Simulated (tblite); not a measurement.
**Run report: C₄H₆Cl₂N₂Ni, molecular dynamics**

The run: molecular dynamics of C₄H₆Cl₂N₂Ni (cis-NiCl2(NCMe)2), SMILES CC#[N]->[Ni]([Cl])([Cl])<-[N]#CC. Method and program: IPEA1-xTB, R-SCC (tblite 0.8.0).

The geometry comes from this level: GFN2-xTB.

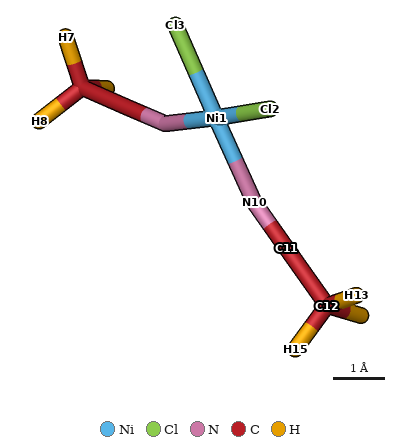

Fig. 1: The starting structure (stick view, seen at a tilt; atoms are numbered from 1 in the order of the input). Sticks mark near contacts.

Results in brief:

```csv
quantity,value
outcome,finished
mean temperature over the second half,164 K
trajectory,"21 frames kept, 60 fs"
potential energy (last step),−33.126959 hartree
largest force (last step),2.675 eV/Å
dipole moment (last step),12.66 D
hardware,"1 thread of Arm Neoverse V2, 24 GiB of memory available, shared host"
wall time,1.7 s
peak memory,0.11 GiB
```

Settings chosen away from the usual ones: time_step. So short a trajectory is not equilibrated.

Input file (job.py):
```python
import json
import numpy as np
from ase.io import read
from tblite.ase import TBLite
from ase.units import Hartree
from ase.units import Debye
from ase import units
from ase.md.velocitydistribution import MaxwellBoltzmannDistribution, Stationary, ZeroRotation
from ase.md.verlet import VelocityVerlet

atoms = read("input.xyz")
start = atoms.get_positions()

atoms.calc = TBLite(method="IPEA1-xTB", multiplicity=1, verbosity=0)
MaxwellBoltzmannDistribution(atoms, temperature_K=300, rng=np.random.default_rng(142))
Stationary(atoms)
ZeroRotation(atoms)
dyn = VelocityVerlet(atoms, timestep=0.5 * units.fs, trajectory="md.traj", logfile="-", loginterval=6)
dyn.run(120)
print(f"Energy: {atoms.get_potential_energy() / Hartree:.6f} Eh")
print(f"Dipole: {np.linalg.norm(atoms.get_dipole_moment()) / Debye:.4f} D")
print("Charges:", np.round(atoms.get_charges(), 4))
print("Final positions (angstrom):")
for a in atoms:
    print(f"{a.symbol:<2} {a.x:12.6f} {a.y:12.6f} {a.z:12.6f}")
json.dump(dict(energy=atoms.get_potential_energy(), forces=atoms.get_forces().tolist(), dipole=atoms.get_dipole_moment().tolist(), charges=atoms.get_charges().tolist(),
               symbols=atoms.get_chemical_symbols(), start=start.tolist(), final=atoms.positions.tolist()), open("results.json", "w"))
```

File input.xyz:
```
15

Ni     1.002460     1.047150     0.022130
Cl     3.048970     1.095740     0.047460
Cl     0.967570     3.094180     0.075780
N     -0.866190     1.052640     0.001690
C     -1.930910     1.482090     0.004330
C     -3.248980     2.026750     0.006260
H     -3.176920     3.114000    -0.030080
H     -3.771100     1.728840     0.915000
H     -3.798910     1.670030    -0.864230
N      1.083480    -0.823460    -0.021650
C      1.561240    -1.867440    -0.027030
C      2.163280    -3.160180    -0.032010
H      3.245880    -3.040380    -0.079130
H      1.822730    -3.725970    -0.898510
H      1.897410    -3.694000     0.880020
```

Launch command:
```bash
python job.py
```

Log:
```
Time[ps]      Etot[eV]     Epot[eV]     Ekin[eV]    T[K]
0.0000        -901.1969    -901.7084       0.5114   263.8
0.0030        -901.1953    -901.6007       0.4054   209.1
0.0060        -901.1954    -901.5660       0.3706   191.1
0.0090        -901.1965    -901.6300       0.4335   223.6
0.0120        -901.1952    -901.5990       0.4038   208.3
0.0150        -901.1959    -901.5707       0.3748   193.3
0.0180        -901.1961    -901.5368       0.3407   175.7
0.0210        -901.1950    -901.4884       0.2934   151.3
0.0240        -901.1963    -901.5246       0.3283   169.3
0.0270        -901.1958    -901.5070       0.3112   160.5
0.0300        -901.1951    -901.4826       0.2875   148.3
0.0330        -901.1967    -901.5221       0.3254   167.8
0.0360        -901.1952    -901.4437       0.2485   128.2
0.0390        -901.1956    -901.5098       0.3142   162.1
0.0420        -901.1967    -901.6136       0.4168   215.0
0.0450        -901.1953    -901.5689       0.3735   192.7
0.0480        -901.1959    -901.5351       0.3392   174.9
0.0510        -901.1965    -901.5407       0.3442   177.5
0.0540        -901.1951    -901.4882       0.2931   151.2
0.0570        -901.1966    -901.5138       0.3172   163.6
0.0600        -901.1960    -901.4305       0.2345   121.0
Energy: -33.126960 Eh
Dipole: 12.6605 D
Charges: [ 0.3582 -0.4116 -0.4082 -0.1435  0.1511 -0.0288  0.0906  0.0849  0.0817
 -0.1399  0.1451 -0.028   0.0902  0.0795  0.0785]
Final positions (angstrom):
Ni     0.983589     1.037700    -0.033696
Cl     3.002434     1.050042    -0.068035
Cl     0.828530     2.992746     0.230413
N     -0.835346     0.983925     0.111829
C     -1.806869     1.562264    -0.037040
C     -3.071676     2.215778    -0.052878
H     -2.886907     3.292226     0.146919
H     -3.652134     1.739354     0.717772
H     -3.506512     2.136814    -1.019995
N      1.171746    -0.764944    -0.148570
C      1.614641    -1.816365    -0.059478
C      2.232391    -3.069959     0.207348
H      3.245942    -2.864314     0.563188
H      2.237364    -3.710808    -0.668562
H      1.700887    -3.565660     1.023303
```

Trajectory as extended XYZ (Å, eV, eV/Å), 7 of the 21 frames kept, from step=0 to step=120:
```
15
Properties=species:S:1:pos:R:3:forces:R:3 step=0 time_fs=0.0 energy=-901.70836 temperature=263.8
Ni    1.0025    1.0472    0.0221   -1.1155  -1.1642  -0.0473
Cl    3.0490    1.0957    0.0475    0.2698  -0.1131  -0.0006
Cl    0.9676    3.0942    0.0758   -0.1209   0.2612   0.0049
N    -0.8662    1.0526    0.0017    0.8750   0.4092   0.0237
C    -1.9309    1.4821    0.0043    0.0048  -0.1356  -0.0063
C    -3.2490    2.0267    0.0063    0.0005  -0.0716  -0.0053
H    -3.1769    3.1140   -0.0301   -0.0235   0.0493  -0.0037
H    -3.7711    1.7288    0.9150   -0.0548  -0.0055   0.0246
H    -3.7989    1.6700   -0.8642   -0.0535  -0.0008  -0.0178
N     1.0835   -0.8235   -0.0216    0.3880   0.8905   0.0365
C     1.5612   -1.8674   -0.0270   -0.1503   0.0132  -0.0060
C     2.1633   -3.1602   -0.0320   -0.0674  -0.0011   0.0053
H     3.2459   -3.0404   -0.0791    0.0510  -0.0213  -0.0037
H     1.8227   -3.7260   -0.8985   -0.0037  -0.0539  -0.0249
H     1.8974   -3.6940    0.8800    0.0005  -0.0563   0.0206
15
Properties=species:S:1:pos:R:3:forces:R:3 step=18 time_fs=9.0 energy=-901.63004 temperature=223.6
Ni    0.9867    1.0061    0.0155   -0.7695  -0.0382  -0.2124
Cl    3.0700    1.0951    0.0310   -0.1944  -0.2375   0.0112
Cl    0.9428    3.1046    0.0993   -0.0508  -0.2851   0.0231
N    -0.8737    1.0722   -0.0098    2.1971  -0.4156   0.2700
C    -1.9261    1.5008    0.0779   -0.9166   0.1964  -0.4547
C    -3.2178    2.0687   -0.0246   -1.1235  -0.2077   0.2079
H    -3.1305    3.1487   -0.0313    0.0685   0.3644  -0.1789
H    -3.8531    1.8041    0.8282    0.1930  -0.1023  -0.0754
H    -3.7243    1.7198   -0.9380    0.3243   0.1735   0.2771
N     1.0746   -0.8270   -0.0832    0.1391   1.8285   0.2611
C     1.6283   -1.8243   -0.0110   -0.2421  -0.5221  -0.4727
C     2.1686   -3.1285    0.0053    0.2334  -0.6236   0.3074
H     3.2568   -3.0863    0.0246    0.0790   0.0058   0.0345
H     1.8517   -3.7067   -0.8633   -0.0625   0.1104  -0.0358
H     1.8039   -3.6154    0.9110    0.1251  -0.2469   0.0377
15
Properties=species:S:1:pos:R:3:forces:R:3 step=42 time_fs=21.0 energy=-901.48840 temperature=151.3
Ni    0.9523    0.9541    0.0024    0.4571   1.8034  -0.2007
Cl    3.0898    1.0862    0.0094   -0.7167  -0.2411   0.0057
Cl    0.9085    3.1077    0.1314    0.0568  -0.7382   0.0098
N    -0.8218    1.1074    0.0063    0.0181  -0.3239   0.3836
C    -1.8944    1.5075    0.1210   -1.1440   0.7183  -0.6052
C    -3.2144    2.1289   -0.0452    2.5567   1.0272   0.7752
H    -3.0809    3.2379   -0.0678   -0.0501  -1.0421   0.1597
H    -3.9089    1.8561    0.7148   -0.5028  -0.2813   0.8914
H    -3.5744    1.8142   -0.9842   -0.7193  -0.4989  -1.6104
N     1.1134   -0.7585   -0.1391    0.5668  -0.3931   0.3618
C     1.6627   -1.7658   -0.0242   -0.0799  -1.2014   0.2569
C     2.1892   -3.1229    0.0781   -0.2745   1.0484  -0.3951
H     3.2784   -3.1212    0.1423   -0.0855   0.1769   0.0580
H     1.8968   -3.6341   -0.8352   -0.0084  -0.2639  -0.1758
H     1.7735   -3.6579    0.9303   -0.0743   0.2097   0.0852
15
Properties=species:S:1:pos:R:3:forces:R:3 step=60 time_fs=30.0 energy=-901.48261 temperature=148.3
Ni    0.9318    0.9398   -0.0105    1.3954   2.4440   0.0564
Cl    3.0877    1.0735   -0.0067   -0.7825  -0.0683  -0.0185
Cl    0.8841    3.0924    0.1558    0.1300  -0.7027  -0.0338
N    -0.8075    1.1275    0.0463   -1.1720  -0.4518   0.1585
C    -1.8909    1.5331    0.1028    1.9655  -0.6914  -0.3388
C    -3.1472    2.1415   -0.0585    0.0356   1.9689   0.9249
H    -3.0333    3.2498    0.0073    0.0210  -0.8556  -0.2014
H    -3.8605    1.8658    0.6874   -0.5418  -0.4426   0.9271
H    -3.5540    1.8723   -0.9954   -0.5605  -0.2916  -1.6170
N     1.1838   -0.7325   -0.1566   -0.2198  -0.9327   0.3430
C     1.6646   -1.7733   -0.0282   -0.7052   0.9674  -0.3127
C     2.1849   -3.0755    0.1065    0.5399  -0.6622   0.1747
H     3.2684   -3.0301    0.2467   -0.0653  -0.0296   0.0977
H     1.9855   -3.6641   -0.7835   -0.1131  -0.1394  -0.2281
H     1.7176   -3.5589    0.9651    0.0728  -0.1124   0.0680
15
Properties=species:S:1:pos:R:3:forces:R:3 step=78 time_fs=39.0 energy=-901.50984 temperature=162.1
Ni    0.9289    0.9564   -0.0226    1.6494   1.7255   0.3025
Cl    3.0689    1.0594   -0.0232   -0.5314   0.1760  -0.0596
Cl    0.8624    3.0623    0.1794    0.1802  -0.3301  -0.0678
N    -0.7989    1.1027    0.0931   -0.2241  -0.7264  -0.2400
C    -1.8568    1.5505    0.0592    0.5498  -0.2315  -0.2839
C    -3.1282    2.1706   -0.0618    1.3159   1.3582   0.5926
H    -2.9582    3.2656    0.0177   -0.3794  -0.6865   0.2074
H    -3.7399    1.7863    0.7228   -1.0089  -0.0297   0.6422
H    -3.5187    1.9747   -1.0274   -0.7702  -0.3947  -1.1951
N     1.2276   -0.7192   -0.1596   -1.0904   0.0226   0.1196
C     1.6463   -1.7794   -0.0441   -0.0997   0.1288  -0.2712
C     2.1992   -3.0637    0.1358    0.2676  -0.4825   0.7603
H     3.2556   -2.9549    0.3889    0.1019  -0.1474  -0.2568
H     2.0516   -3.6964   -0.7302    0.0955  -0.1295  -0.2400
H     1.7075   -3.5111    1.0025   -0.0564  -0.2529  -0.0101
15
Properties=species:S:1:pos:R:3:forces:R:3 step=102 time_fs=51.0 energy=-901.54065 temperature=177.5
Ni    0.9558    1.0084   -0.0324    0.3745  -0.9036   0.4100
Cl    3.0283    1.0476   -0.0474    0.2436   0.4741  -0.1047
Cl    0.8398    3.0141    0.2088    0.2250   0.6723  -0.0123
N    -0.7990    1.0178    0.1289   -0.2785   0.4506  -0.7019
C    -1.8047    1.5618   -0.0137   -1.2073   0.2012   0.5190
C    -3.1038    2.2108   -0.0560    0.6505   0.3042   0.4457
H    -3.0249    3.2966    0.1342    0.3377  -0.5845  -0.2326
H    -3.7918    1.8265    0.6917    0.1918  -0.3701   0.3580
H    -3.5823    2.0506   -1.0068   -0.0512  -0.0299  -0.7348
N     1.2059   -0.7173   -0.1538   -0.2872  -0.5684  -0.0311
C     1.6204   -1.7895   -0.0757    0.4196  -0.7739   0.7565
C     2.2297   -3.0883    0.2018   -0.3102   0.7691  -0.7909
H     3.2867   -2.9501    0.4436   -0.1728   0.1547   0.1622
H     2.1904   -3.7090   -0.6939   -0.1190  -0.0389  -0.0667
H     1.7143   -3.6115    1.0076   -0.0166   0.2430   0.0236
15
Properties=species:S:1:pos:R:3:forces:R:3 step=120 time_fs=60.0 energy=-901.43049 temperature=121.0
Ni    0.9836    1.0377   -0.0337   -0.9831  -2.4699   0.3011
Cl    3.0024    1.0500   -0.0680    0.9234   0.5265  -0.1020
Cl    0.8285    2.9928    0.2304    0.2639   1.3924   0.0783
N    -0.8354    0.9839    0.1118    1.7117  -0.1509  -0.4364
C    -1.8069    1.5623   -0.0370   -1.1342   0.2052   0.1172
C    -3.0717    2.2158   -0.0529    1.2373   1.0266   0.5283
H    -2.8869    3.2922    0.1469   -0.3274  -0.7231   0.1373
H    -3.6521    1.7393    0.7178   -0.7402   0.0957   0.3371
H    -3.5065    2.1368   -1.0200   -0.7639  -0.2293  -0.9942
N     1.1718   -0.7649   -0.1486   -0.3842   1.0741  -0.1375
C     1.6146   -1.8164   -0.0595    0.0812  -0.3591   0.2352
C     2.2324   -3.0700    0.2074    0.0335  -0.1104   0.3932
H     3.2459   -2.8643    0.5632    0.0596  -0.1285  -0.2498
H     2.2374   -3.7108   -0.6686    0.1153  -0.0715  -0.1049
H     1.7009   -3.5657    1.0233   -0.0928  -0.0780  -0.1030
```

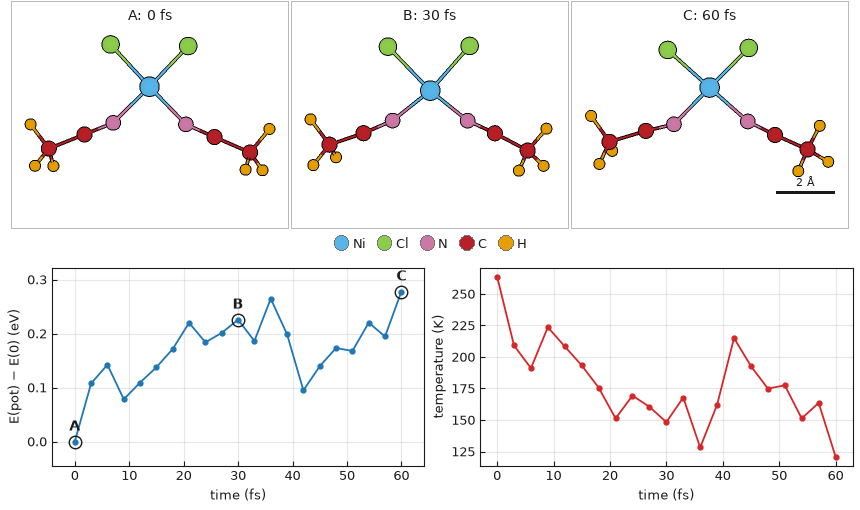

Fig. 2: Frames of the molecular dynamics (ball-and-stick, seen at a tilt) above the curves, on which the letters mark them. The trajectory kept here has 21 frames over 60 fs. The temperature starts at 264 K, ranges from 121 to 264 K and averages 164 K over the second half. The potential energy ends 0.278 eV above its first value. After an unweighted best fit of the last frame on the first, the root-mean-square displacement is 0.26 Å, and H13 has moved furthest (0.44 Å).
